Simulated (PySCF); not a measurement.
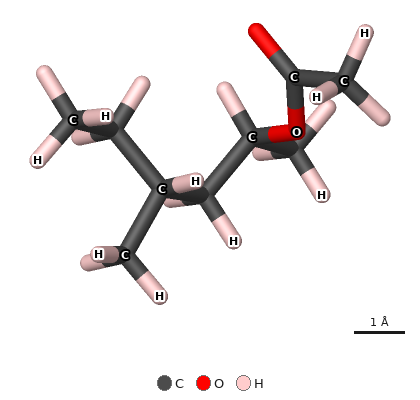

**Figure 1.** The structure (stick view, seen at a tilt). Bond lengths as drawn: C–C 1.51 to 1.54 Å, C–H 1.09 to 1.10 Å and C–O 1.20 to 1.44 Å.

**Run report: C9H18O2, NMR shielding calculation**

- system: C9H18O2, SMILES CC[C@@H](C)C[C@H](C)OC(C)=O
- method: GIAO PBE0/6-31G* NMR shielding, non-relativistic, gas phase (PySCF 2.14.0)

The geometry comes from this level: GFN2-xTB. Figures and captions count atoms from 1; the log counts them from 0 in places.

**What the program printed**
```
coarse grid: 23112 points
cycle   1  E = -503.5709768089  dE =  1.303e+00  |g| = 9.655e-01  |ddm| = 4.627e+00
cycle   2  E = -503.2823293430  dE =  2.886e-01  |g| = 1.571e+00  |ddm| = 1.986e+00
cycle   3  E = -503.7495279123  dE = -4.672e-01  |g| = 3.140e-01  |ddm| = 1.360e+00
cycle   4  E = -503.7693057177  dE = -1.978e-02  |g| = 7.542e-02  |ddm| = 3.016e-01
cycle   5  E = -503.7701540769  dE = -8.484e-04  |g| = 3.145e-02  |ddm| = 6.736e-02
cycle   6  E = -503.7703631830  dE = -2.091e-04  |g| = 4.188e-03  |ddm| = 2.550e-02
cycle   7  E = -503.7703668036  dE = -3.621e-06  |g| = 1.330e-03  |ddm| = 5.088e-03
final grid: 219984 points
cycle   8  E = -503.6746315183  dE = -5.616e-05  |g| = 1.527e-02  |ddm| = 4.075e-02
cycle   9  E = -503.6745901598  dE =  4.136e-05  |g| = 2.115e-02  |ddm| = 3.048e-02
cycle  10  E = -503.6746837428  dE = -9.358e-05  |g| = 3.255e-03  |ddm| = 1.744e-02
cycle  11  E = -503.6746857968  dE = -2.054e-06  |g| = 5.709e-04  |ddm| = 2.610e-03
cycle  12  E = -503.6746858516  dE = -5.484e-08  |g| = 2.152e-04  |ddm| = 5.983e-04
cycle  13  E = -503.6746858606  dE = -8.952e-09  |g| = 3.838e-05  |ddm| = 1.988e-04
cycle  14  E = -503.6746858609  dE = -3.188e-10  |g| = 1.188e-05  |ddm| = 5.072e-05
```

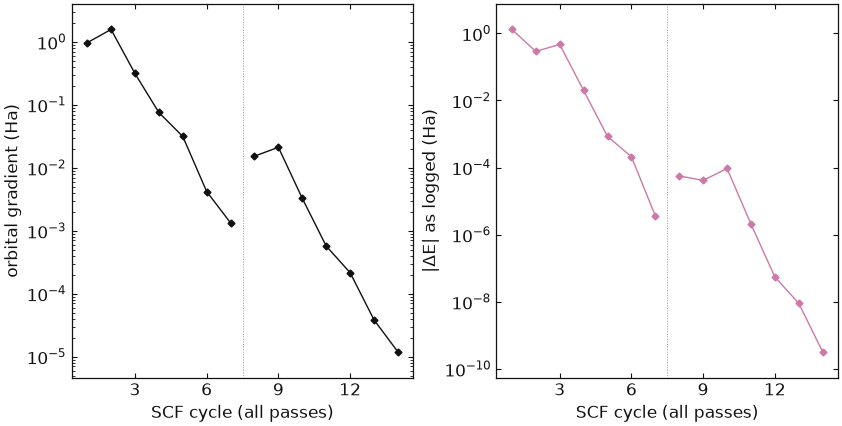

**Figure 2.** Convergence of the self-consistent field: orbital gradient and size of the energy change against the SCF cycle. The dotted line marks the change from a coarse to the final integration grid. The first 7 cycles use a coarse grid, the final grid takes over at cycle 8, and the field converges after 14 cycles in all.

```
converged SCF energy = -503.6746858609

GIAO shielding tensors (ppm)
atom      isotropic    diamagn.    paramagn.     s11        s22        s33       span
  0 C      182.137     247.764     -65.627    171.471    180.364    194.577     23.106
  1 C      168.304     248.292     -79.988    154.764    168.357    181.791     27.026
  2 C      164.233     243.366     -79.133    157.850    160.317    174.532     16.682
  3 C      175.202     249.488     -74.287    161.772    169.731    194.101     32.329
  4 C      149.679     247.979     -98.300    129.788    143.880    175.368     45.580
  5 C      133.434     244.511    -111.077     92.207    137.023    171.074     78.867
  6 C      173.509     249.680     -76.171    156.342    168.438    195.747     39.405
  7 O      124.905     400.466    -275.561    -24.071    194.718    204.069    228.140
  8 C       35.773     245.108    -209.335    -52.857     68.935     91.241    144.098
  9 C      174.850     253.271     -78.421    154.311    169.056    201.183     46.872
 10 O      -41.209     402.316    -443.526   -304.000   -150.701    331.073    635.073
 11 H       31.781      31.443       0.338     27.497     30.622     37.225      9.728
 12 H       31.278      30.063       1.215     26.610     28.713     38.510     11.901
 13 H       31.254      31.133       0.121     26.224     30.650     36.888     10.664
 14 H       31.566      33.794      -2.228     27.222     31.412     36.063      8.841
 15 H       29.928      34.093      -4.164     23.631     31.078     35.077     11.446
 16 H       30.853      34.938      -4.085     26.684     30.826     35.048      8.364
 17 H       30.898      32.041      -1.143     25.555     30.256     36.884     11.329
 18 H       31.558      31.633      -0.075     27.000     29.885     37.787     10.787
 19 H       31.864      31.974      -0.110     28.765     29.234     37.592      8.826
 20 H       31.096      34.216      -3.120     26.937     32.216     34.135      7.198
 21 H       30.680      34.132      -3.452     25.884     32.016     34.142      8.258
 22 H       26.598      33.516      -6.918     25.471     26.771     27.552      2.081
 23 H       31.146      30.953       0.193     27.809     29.557     36.074      8.266
 24 H       31.451      30.523       0.928     27.034     29.640     37.680     10.646
 25 H       31.113      30.013       1.100     26.583     29.206     37.549     10.966
 26 H       30.589      30.091       0.497     26.001     31.069     34.696      8.696
 27 H       30.265      30.564      -0.299     26.964     29.486     34.345      7.381
 28 H       30.546      27.726       2.820     26.730     28.745     36.163      9.434
```

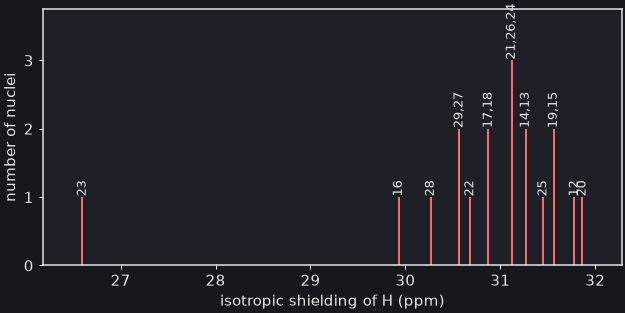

**Figure 3.** Isotropic shieldings of the hydrogen nuclei in this fixed geometry, labelled by atom number; shielding grows to the right, so chemical shift grows to the left. The least shielded is H23 (26.6 ppm), the most shielded H20 (31.9 ppm).

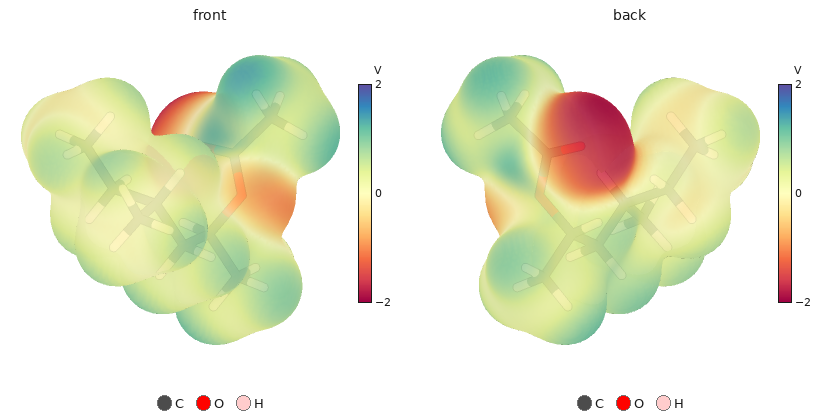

**Figure 4.** The molecular electrostatic potential painted on the density surface at 0.004 e/bohr³, seen at a tilt and from behind; the colour scale runs from red (negative) to blue (positive). Its dipole moment is 1.75 D.

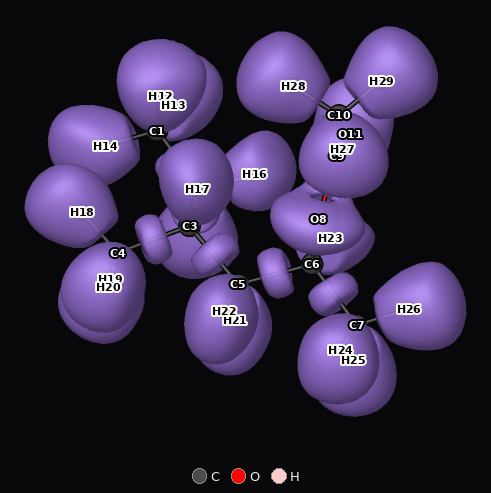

**Figure 5.** Isosurface of the ELF at 0.75 (purple), seen at a tilt. Core shells and regions of very low density are left out. Profiles from the grid: C–O (1.20 Å): the ELF peaks at about 0.85 between the atoms; a double or triple bond. C–C (1.51 Å): the ELF peaks at about 0.95 between the atoms (a shared electron pair).

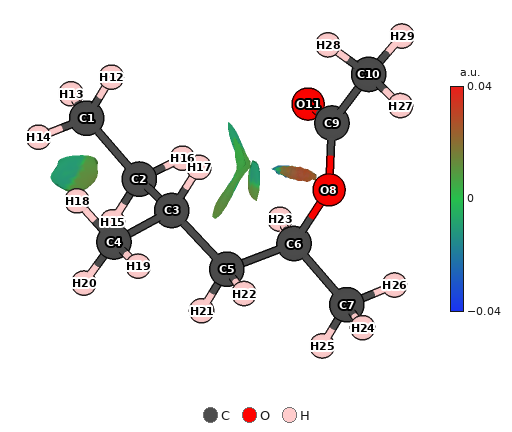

**Figure 6.** Non-covalent interaction (NCI) plot: the surface where the reduced density gradient is 0.5, for densities under 0.05 a.u., coloured by sign(λ₂)ρ; seen face on.

The run was set up as follows.

**Input file**
```
{"job": {"xc": "PBE0", "basis": "6-31G*", "kind": "nmr", "pop": true}, "charge": 0, "multiplicity": 1}
C     -2.163632     1.863183     1.145442
C     -1.597424     1.016341     0.010464
C     -1.075743    -0.349758     0.470857
C     -2.187528    -1.192008     1.095766
C     -0.458679    -1.139504    -0.692747
C      0.805279    -0.522354    -1.295670
C      1.376232    -1.396229    -2.407071
O      1.804334    -0.401030    -0.270265
C      2.184994     0.818365     0.107136
C      3.204079     0.739322     1.215754
O      1.766986     1.843200    -0.365731
H     -1.435534     1.956143     1.948541
H     -2.395699     2.861350     0.781581
H     -3.075456     1.431949     1.550297
H     -2.366569     0.867986    -0.751686
H     -0.777705     1.575190    -0.442590
H     -0.299715    -0.187009     1.227562
H     -2.580643    -0.717066     1.989580
H     -1.810619    -2.173533     1.375536
H     -3.002420    -1.326576     0.387369
H     -1.197261    -1.243759    -1.489752
H     -0.200715    -2.139560    -0.336171
H      0.599414     0.481162    -1.684320
H      1.617736    -2.382761    -2.019115
H      0.649050    -1.496489    -3.207625
H      2.281822    -0.948192    -2.808783
H      3.659467    -0.245344     1.239296
H      2.700447     0.924232     2.162659
H      3.955596     1.510699     1.074545
```

The first line tells a small driver script what to run in PySCF; the rest is the geometry in Å.

Launched with:
```bash
OMP_NUM_THREADS=1 python <driver script> task.json out
```

**Summary**

- outcome: converged
- total energy: −503.674686 hartree
- HOMO: −7.59 eV
- LUMO: 0.78 eV
- dipole moment: 1.75 D
- isotropic shielding, C: 35.8 to 182.1 ppm
- isotropic shielding, O: −41.2 to 124.9 ppm
- isotropic shielding, H: 26.6 to 31.9 ppm
- hardware: 1 CPU thread, shared host
- wall time: 58 s
- peak memory: 1.1 GiB

Hardware used: one thread of Arm Neoverse V2. The machine was shared with other jobs.
